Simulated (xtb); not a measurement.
**BSi2SbH6 (SMILES [BH2][Sb]1[SiH2][SiH2]1) at GFN1-xTB (ALPB cs2, reference state reference)**

We compute ionisation and attachment energies of BSi2SbH6. 

The results are computed with xtb 6.7.1.

6 further runs of the same task are left out: 2 that didn't finish, 4 set aside as unsound or not needed.

### Step 1. The structure to begin with

The species is BSi2SbH6 (10 atoms), meant as a singlet with charge 0. SMILES: `[BH2][Sb]1[SiH2][SiH2]1`. The shape is built from the SMILES string.

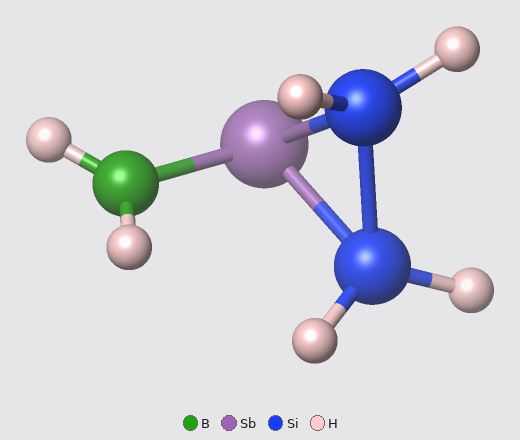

Viewed from a chosen angle; boron green, antimony purple, silicon blue, hydrogen pink.

### Step 2. Charged excitations at GFN1-xTB (ALPB cs2, reference state reference)

File mol.xyz:

```xyz
10

B     -2.057152   -0.537292    0.070808
Sb    -0.499736   -0.493148   -1.532461
Si     1.359522   -0.784302    0.148767
Si     0.776551    1.314743   -0.321861
H     -1.751039   -0.728094    1.195435
H     -3.190644   -0.357166   -0.206897
H      2.654166   -1.172385   -0.430255
H      0.921140   -1.247450    1.473722
H      1.767068    2.023449   -1.145640
H      0.020124    1.981645    0.748383
```

File run_xtb.py:

```python
from pathlib import Path
import subprocess as sp
from rdkit import Chem
from rdkit.Chem import AllChem

smiles = "[BH2][Sb]1[SiH2][SiH2]1"
m = Chem.AddHs(Chem.MolFromSmiles(smiles))
params = AllChem.ETKDGv3()
params.randomSeed = 750
AllChem.EmbedMolecule(m, params)
AllChem.UFFOptimizeMolecule(m)
Path("mol.xyz").write_text(Chem.MolToXYZBlock(m))

cmd = ["xtb", "mol.xyz", "--alpb", "cs2", "reference", "--vomega", "--pop"]
with open("xtb.out", "w") as log:
    sp.run(cmd, stdout=log, stderr=sp.DEVNULL)
print(open("xtb.out").read())
```

Run with:

```
$ python run_xtb.py
```

The program printed:

```text
* xtb version 6.7.1
   ID    Z sym.   atoms
    1    5 B      1
    2   51 Sb     2
    3   14 Si     3, 4
    4    1 H      5-10

           -------------------------------------------------
          |                Calculation Setup                |
           -------------------------------------------------

          program call               : xtb mol.xyz --alpb cs2 reference --vomega --pop
          coordinate file            : mol.xyz
          omp threads                :                     1

           -------------------------------------------------
          |                 G F N 1 - x T B                 |
           -------------------------------------------------

      * Hamiltonian:
        H0-scaling (s, p, d)           1.850000    2.250000    2.000000
        zeta-weighting                 0.000000
      * Dispersion:
        s8                             2.400000
        a1                             0.630000
        a2                             5.000000
        s9                             0.000000
      * Repulsion:
        kExp                           1.500000
        rExp                           1.000000
      * Coulomb:
        alpha                          2.000000
        third order                    atomic
        anisotropic                    false
      * Halogen bond correction:
        rad-scale                      1.300000
        damping                        0.440000

      * Solvation model:               ALPB
        Solvent                        cs2
        Parameter file                 internal GFN1-xTB/ALPB
        Dielectric constant                2.6400E+00
        Reference state                gsolv=reference [X=1]
        Free energy shift                  4.8119E-03 Eh       3.0195E+00 kcal/mol
        Temperature                        2.9815E+02 K
        Density                            1.2600E+00 kg/L
        Solvent mass                       7.6140E+01 g/mol
        Interaction kernel             P16
        Born radius scaling (c1)           1.3403E+00
        Born radii integrator          GBOBC
        Born offset                        0.0000E+00 a0       0.0000E+00 AA
        H-bond correction              false
        Ion screening                  false
        Surface tension                    1.0000E-05 Eh       1.5569E+01 dyn/cm
        Grid points                               230 per atom

          ...................................................
          :                      SETUP                      :
          :.................................................:
          :  # basis functions                  46          :
          :  # atomic orbitals                  43          :
          :  # shells                           23          :
          :  # electrons                        22          :
          :  # halogen bonds                     0          :
          :  max. iterations                   250          :
          :  Hamiltonian                  GFN1-xTB          :
          :  restarted?                      false          :
          :  GBSA solvation                   true          :
          :  PC potential                    false          :
          :  electronic temp.          300.0000000     K    :
          :  accuracy                    1.0000000          :
          :  -> integral cutoff          0.2500000E+02      :
          :  -> integral neglect         0.1000000E-07      :
          :  -> SCF convergence          0.1000000E-05 Eh   :
          :  -> wf. convergence          0.2000000E-04 e    :
          :  Broyden damping             0.4000000          :
          :  net charge                          0          :
          :  unpaired electrons                  0          :
          ...................................................

 iter      E             dE          RMSdq      gap      omega  full diag
   1    -10.8226052 -0.108226E+02  0.584E+00    1.96       0.0  T
   2    -10.8283360 -0.573088E-02  0.342E+00    1.92       1.0  T
   3    -10.7748011  0.535350E-01  0.235E+00    1.17       1.0  T
   4    -10.8327987 -0.579977E-01  0.685E-01    1.44       1.0  T
   5    -10.8352396 -0.244089E-02  0.209E-01    1.73       1.0  T
   6    -10.8355803 -0.340687E-03  0.588E-02    1.65       1.0  T
   7    -10.8356157 -0.354315E-04  0.287E-03    1.63      11.0  T
   8    -10.8356158 -0.256456E-07  0.135E-03    1.63      23.5  T
   9    -10.8356158 -0.701405E-08  0.542E-04    1.63      58.3  T
  10    -10.8356158 -0.223232E-08  0.209E-04    1.63     151.1  T
  11    -10.8356158 -0.214913E-09  0.226E-05    1.63    1398.0  T
  12    -10.8356158 -0.277645E-11  0.193E-06    1.63   16401.7  T

   *** convergence criteria satisfied after 12 iterations ***

         #    Occupation            Energy/Eh            Energy/eV
      -------------------------------------------------------------
         1        2.0000           -0.8387277             -22.8229
       ...           ...                  ...                  ...
         5        2.0000           -0.4923985             -13.3988
         6        2.0000           -0.4846107             -13.1869
         7        2.0000           -0.4712842             -12.8243
         8        2.0000           -0.4383549             -11.9282
         9        2.0000           -0.4094357             -11.1413
        10        2.0000           -0.3946512             -10.7390
        11        2.0000           -0.3659973              -9.9593 (HOMO)
        12                         -0.3060783              -8.3288 (LUMO)
        13                         -0.2490372              -6.7766
        14                         -0.2439718              -6.6388
        15                         -0.2298927              -6.2557
        16                         -0.1863533              -5.0709
       ...                                ...                  ...
        43                          1.9282231              52.4696
      -------------------------------------------------------------
                  HL-Gap            0.0599190 Eh            1.6305 eV
             Fermi-level           -0.3360378 Eh           -9.1441 eV

 SCC (total)                   0 d,  0 h,  0 min,  0.010 sec
 SCC setup                      ...        0 min,  0.000 sec (  1.747%)
 Dispersion                     ...        0 min,  0.000 sec (  0.242%)
 classical contributions        ...        0 min,  0.000 sec (  0.079%)
 integral evaluation            ...        0 min,  0.002 sec ( 21.930%)
 iterations                     ...        0 min,  0.003 sec ( 31.023%)
 molecular gradient             ...        0 min,  0.004 sec ( 43.768%)
 printout                       ...        0 min,  0.000 sec (  1.144%)

         :::::::::::::::::::::::::::::::::::::::::::::::::::::
         ::                     SUMMARY                     ::
         :::::::::::::::::::::::::::::::::::::::::::::::::::::
         :: total energy             -10.740980068988 Eh    ::
         :: total w/o Gsasa/hb       -10.737460177066 Eh    ::
         :: gradient norm              0.053537493962 Eh/a0 ::
         :: HOMO-LUMO gap              1.630479143713 eV    ::
         ::.................................................::
         :: SCC energy               -10.835615784612 Eh    ::
         :: -> electrostatic           0.008604673888 Eh    ::
         :: -> Gsolv                  -0.003950266813 Eh    ::
         ::    -> Gelec               -0.000430374892 Eh    ::
         ::    -> Gsasa               -0.008331794597 Eh    ::
         ::    -> Ghb                  0.000000000000 Eh    ::
         ::    -> Gshift               0.004811902676 Eh    ::
         :: repulsion energy           0.099175657609 Eh    ::
         :: dispersion energy         -0.004539941985 Eh    ::
         :: halogen bond corr.         0.000000000000 Eh    ::
         :: add. restraining           0.000000000000 Eh    ::
         :: total charge               0.000000000000 e     ::
         :::::::::::::::::::::::::::::::::::::::::::::::::::::

           -------------------------------------------------
          |        vertical delta SCC IP calculation        |
           -------------------------------------------------

 iter      E             dE          RMSdq      gap      omega  full diag
   1    -10.4141745 -0.104142E+02  0.161E+00    1.63       0.0  T
   2    -10.4153578 -0.118330E-02  0.167E+00    1.82       1.0  T
   3    -10.4306826 -0.153249E-01  0.104E+00    1.74       1.0  T
   4    -10.4298509  0.831791E-03  0.465E-01    1.60       1.0  T
   5    -10.4311974 -0.134657E-02  0.789E-02    1.64       1.0  T
   6    -10.4312790 -0.816092E-04  0.438E-02    1.64       1.0  T
   7    -10.4313026 -0.235605E-04  0.147E-02    1.64       2.2  T
   8    -10.4313040 -0.135978E-05  0.235E-03    1.64      13.4  T
   9    -10.4313040 -0.704282E-07  0.102E-03    1.64      30.9  T
  10    -10.4313040 -0.136895E-07  0.690E-05    1.64     458.5  T
  11    -10.4313040 -0.694911E-11  0.301E-05    1.64    1052.0  T
     SCC iter.                  ...        0 min,  0.002 sec
     gradient                   ...        0 min,  0.004 sec
------------------------------------------------------------------------
empirical IP shift (eV):    4.8455
delta SCC IP (eV):    6.1564
------------------------------------------------------------------------
           -------------------------------------------------
          |        vertical delta SCC EA calculation        |
           -------------------------------------------------

 iter      E             dE          RMSdq      gap      omega  full diag
   1    -11.0335794 -0.110336E+02  0.287E+00    1.23       0.0  T
   2    -11.0662964 -0.327170E-01  0.255E+00    0.88       1.0  T
   3    -11.0786057 -0.123093E-01  0.159E+00    1.07       1.0  T
   4    -11.0741593  0.444641E-02  0.175E+00    0.89       1.0  T
   5    -11.0881836 -0.140243E-01  0.751E-01    0.86       1.0  T
   6    -11.0898331 -0.164950E-02  0.355E-01    0.97       1.0  T
   7    -11.0903574 -0.524290E-03  0.153E-01    0.93       1.0  T
   8    -11.0904610 -0.103628E-03  0.130E-01    0.93       1.0  T
   9    -11.0903301  0.130925E-03  0.121E-01    0.93       1.0  T
  10    -11.0897625  0.567612E-03  0.249E-01    0.87       1.0  T
  11    -11.0901734 -0.410915E-03  0.264E-01    0.91       1.0  T
  12    -11.0896378  0.535601E-03  0.336E-01    0.83       1.0  T
  13    -11.0896625 -0.247216E-04  0.297E-01    0.85       1.0  T
  14    -11.4431282 -0.353466E+00  0.756E+00    0.45       1.0  T
  15    -11.4791173 -0.359891E-01  0.718E+00    0.44       1.0  T
  16    -11.4784351  0.682183E-03  0.727E+00    0.45       1.0  T
  17    -71.2621910 -0.597838E+02  0.336E+01    2.53       1.0  T
  18   -132.2545547 -0.609924E+02  0.408E+01    4.91       1.0  T
  19   -111.7721893  0.204824E+02  0.387E+01    4.20       1.0  T
  20    -11.0899284  0.100682E+03  0.205E-01    0.87       1.0  T
  21    -11.0900045 -0.761311E-04  0.955E-02    0.88       1.0  T
  22    -11.0902036 -0.199134E-03  0.977E-02    0.84       1.0  T
  23    -11.0900377  0.165903E-03  0.403E-02    0.88       1.0  T
  24    -11.0900392 -0.143718E-05  0.337E-02    0.88       1.0  T
  25    -11.0900394 -0.208694E-06  0.333E-02    0.88       1.0  T
  26    -11.0901790 -0.139602E-03  0.115E-01    0.84       1.0  T
  27    -11.0900611  0.117882E-03  0.791E-02    0.86       1.0  T
  28    -11.0901392 -0.781350E-04  0.126E-01    0.84       1.0  T
  29    -11.0900835  0.556840E-04  0.110E-01    0.85       1.0  T
  30    -11.0901473 -0.637307E-04  0.141E-01    0.84       1.0  T
  31    -11.0901199  0.273469E-04  0.129E-01    0.84       1.0  T
  32    -11.0902071 -0.871505E-04  0.151E-01    0.83       1.0  T
  33    -11.0901727  0.343920E-04  0.127E-01    0.84       1.0  T
  34    -11.0902437 -0.710160E-04  0.134E-01    0.83       1.0  T
  35    -11.0901987  0.450185E-04  0.106E-01    0.84       1.0  T
  36    -11.0902288 -0.301131E-04  0.111E-01    0.84       1.0  T
  37    -11.0902080  0.208122E-04  0.103E-01    0.84       1.0  T
  38    -11.0902103 -0.229741E-05  0.103E-01    0.84       1.0  T
  39    -11.0901250  0.852893E-04  0.699E-02    0.86       1.0  T
  40    -11.0901021  0.229011E-04  0.578E-02    0.86       1.0  T
  41    -11.0900704  0.316912E-04  0.407E-02    0.87       1.0  T
  42    -11.0900531  0.173098E-04  0.321E-02    0.88       1.0  T
  43    -11.0900446  0.844831E-05  0.299E-02    0.88       1.1  T
  44    -11.0900412  0.344335E-05  0.301E-02    0.88       1.0  T
  45    -11.0900401  0.113745E-05  0.305E-02    0.88       1.0  T
  46    -11.0900397  0.380881E-06  0.308E-02    0.88       1.0  T
  47    -11.0900427 -0.298065E-05  0.288E-02    0.88       1.1  T
  48    -11.0900539 -0.112761E-04  0.258E-02    0.88       1.2  T
  49    -11.0900582 -0.421060E-05  0.334E-02    0.87       1.0  T
  50    -11.0900647 -0.651913E-05  0.401E-02    0.87       1.0  T
  51    -11.0900702 -0.556220E-05  0.440E-02    0.87       1.0  T
  52    -11.0900717 -0.148602E-05  0.449E-02    0.87       1.0  T
  53    -11.0900719 -0.133358E-06  0.451E-02    0.87       1.0  T
  54    -11.0900720 -0.123712E-06  0.450E-02    0.87       1.0  T
  55    -11.0900717  0.307516E-06  0.444E-02    0.87       1.0  T
  56    -11.0900632  0.841966E-05  0.370E-02    0.87       1.0  T
  57    -11.0900525  0.107019E-04  0.257E-02    0.87       1.2  T
  58    -11.0900455  0.707966E-05  0.143E-02    0.88       2.2  T
  59    -11.0900427  0.281016E-05  0.499E-03    0.88       6.3  T
  60    -11.0900423  0.340513E-06  0.565E-04    0.89      56.0  T
  61    -11.0900423 -0.153014E-08  0.182E-04    0.89     173.4  T
  62    -11.0900423  0.744587E-09  0.637E-05    0.89     496.5  T
     SCC iter.                  ...        0 min,  0.016 sec
     gradient                   ...        0 min,  0.005 sec
------------------------------------------------------------------------
empirical EA shift (eV):    4.8455
delta SCC EA (eV):    2.0778
------------------------------------------------------------------------

------------------------------------------------------------------------
Calculation of global electrophilicity index (IP+EA)²/(8·(IP-EA))
Global electrophilicity index (eV):    2.0780
------------------------------------------------------------------------
           -------------------------------------------------
          |                Property Printout                |
           -------------------------------------------------

    * Orbital Energies and Occupations

         #    Occupation            Energy/Eh            Energy/eV
      -------------------------------------------------------------
         1        2.0000           -0.7594257             -20.6650
         2        2.0000           -0.5743940             -15.6301
         3        2.0000           -0.5295190             -14.4089
         4        2.0000           -0.4623232             -12.5805
         5        2.0000           -0.4393519             -11.9554
         6        2.0000           -0.4277136             -11.6387
         7        2.0000           -0.3868780             -10.5275
         8        2.0000           -0.3743080             -10.1854
         9        2.0000           -0.3275828              -8.9140
        10        2.0000           -0.3245275              -8.8308
        11        2.0000           -0.3111137              -8.4658
        12        1.0000           -0.2124491              -5.7810 (HOMO)
        13                         -0.1799027              -4.8954 (LUMO)
        14                         -0.1774836              -4.8296
        15                         -0.1616085              -4.3976
        16                         -0.1232716              -3.3544
        17                         -0.1153242              -3.1381
        18                         -0.0886039              -2.4110
        19                         -0.0609734              -1.6592
        20                         -0.0474477              -1.2911
        21                         -0.0379682              -1.0332
        22                         -0.0200471              -0.5455
        23                         -0.0149010              -0.4055
       ...                                ...                  ...
        43                          1.9874840              54.0822
      -------------------------------------------------------------
                  HL-Gap            0.0325464 Eh            0.8856 eV
             Fermi-level           -0.2289965 Eh           -6.2313 eV

  Mulliken/CM5 charges         n(s)   n(p)   n(d)
     1B    -0.18575 -0.46046   1.022  2.164  0.000
     2Sb    0.14868  0.29492   1.907  2.806  0.137
     3Si   -0.40908 -0.62016   1.338  2.591  0.480
     4Si   -0.23735 -0.44804   1.306  2.431  0.501
     5H    -0.08371  0.02253   1.084  0.000  0.000
     6H    -0.10274  0.00232   1.103  0.000  0.000
     7H    -0.02633  0.05820   1.026  0.000  0.000
     8H    -0.01109  0.07383   1.011  0.000  0.000
     9H    -0.05457  0.02996   1.055  0.000  0.000
    10H    -0.03805  0.04690   1.038  0.000  0.000

Wiberg/Mayer (AO) data.
largest (>0.10) Wiberg bond orders for each atom

 ---------------------------------------------------------------------------
     #   Z sym  total        # sym  WBO       # sym  WBO       # sym  WBO
 ---------------------------------------------------------------------------
     1   5 B    3.400 --     2 Sb   1.144     6 H    0.937     5 H    0.925
                             4 Si   0.231     3 Si   0.144
     2  51 Sb   3.239 --     1 B    1.144     3 Si   1.020     4 Si   0.975
     3  14 Si   4.451 --     4 Si   1.313     2 Sb   1.020     7 H    0.935
                             8 H    0.930     1 B    0.144
     4  14 Si   4.446 --     3 Si   1.313     2 Sb   0.975    10 H    0.925
                             9 H    0.925     1 B    0.231
     5   1 H    0.992 --     1 B    0.925
     6   1 H    0.993 --     1 B    0.937
     7   1 H    0.996 --     3 Si   0.935
     8   1 H    0.998 --     3 Si   0.930
     9   1 H    0.996 --     4 Si   0.925
    10   1 H    0.996 --     4 Si   0.925
 ---------------------------------------------------------------------------

Topologies differ in total number of bonds
Writing topology from bond orders to xtbtopo.mol

 dipole moment from electron density (au)
     X       Y       Z
   0.4823   0.1192  -0.5633  total (Debye):    1.909

           -------------------------------------------------
          | TOTAL ENERGY              -10.995406602650 Eh   |
          | GRADIENT NORM               0.060623935032 Eh/α |
          | HOMO-LUMO GAP               0.885632307513 eV   |
           -------------------------------------------------

------------------------------------------------------------------------
------------------------------------------------------------------------
 total:
 * wall-time:     0 d,  0 h,  0 min,  0.048 sec
 *  cpu-time:     0 d,  0 h,  0 min,  0.048 sec
 * ratio c/w:     1.000 speedup
 SCF:
 * wall-time:     0 d,  0 h,  0 min,  0.042 sec
 *  cpu-time:     0 d,  0 h,  0 min,  0.042 sec
 * ratio c/w:     1.000 speedup
```

Wall time 0.23 s (1 thread of Intel Xeon 6975P-C (Granite Rapids), shared host).

### Step 3. Outcome

Level: GFN1-xTB (ALPB cs2, reference state reference).

| quantity | value |
| --- | --- |
| total energy | -10.74098 Eh |
| dispersion energy | -11.92 kJ/mol |
| solvent term in the energy | -10.4 kJ/mol |
| vertical ionisation energy (program's own) | 6.16 eV |
| vertical electron affinity (program's own) | 2.08 eV |
